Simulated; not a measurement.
# Settings and their price: (10,10) carbon nanotube bundle (120 atoms)

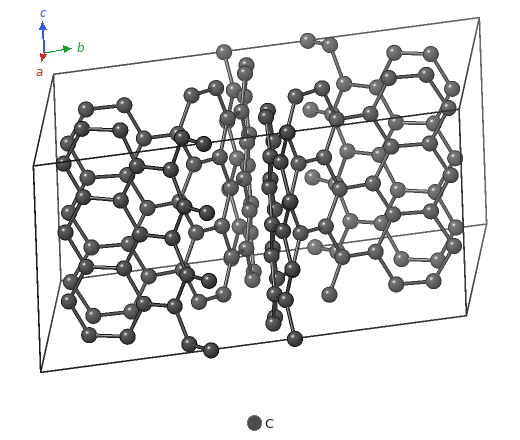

The cell (carbon dark grey). Some periodic images of atoms are drawn too.

The cell holds 120 atoms: 120 C. Cell: a = 16.863 Å, b = 16.863 Å, c = 7.380 Å, α = 90.0°, β = 90.0°, γ = 120.0°. It derives from C (graphene). Graphene sheet (a = 2.46 Å) rolled into a (10,10) tube of diameter 13.56 Å, 3 periods, hexagonal bundle with 3.3 Å between walls; not relaxed, displaced by a Gaussian of 0.02 Å.

Geometry: as built.

Reference run: Kohn-Sham DFT, PBE+D4, PAW (set soft_2), plane waves, cutoff 420 eV, k-mesh 1×1×2, fermi-dirac smearing of 0.05 eV.

* r.m.s. force component: 1.232 eV/Å
* pressure: 1.327 GPa
* SCF cycles: 8
* time: 26 s on 8 threads of Intel Xeon Platinum 8488C (Sapphire Rapids), shared host

Variants, in no order:
A. k-mesh 2×2×3
B. functional RPBE+D4
C. JTH PAW set (780 eV)
D. support functions medium

**Question.** Rank the variants by how far their forces lie from the reference's, least first.

D, C, B, A.

| variant | Δ force, r.m.s. (meV/Å) | share of r.m.s. force (%) |
| --- | --- | --- |
| D. support functions medium | 0.927 | 0.0752 |
| C. JTH PAW set (780 eV) | 3.17 | 0.257 |
| B. functional RPBE+D4 | 17.6 | 1.43 |
| A. k-mesh 2×2×3 | 47.1 | 3.82 |

[Hosts, paths, dates, database ids (printed as entryN), source tags and the programs' standing remarks are cut or masked in the printed files.]
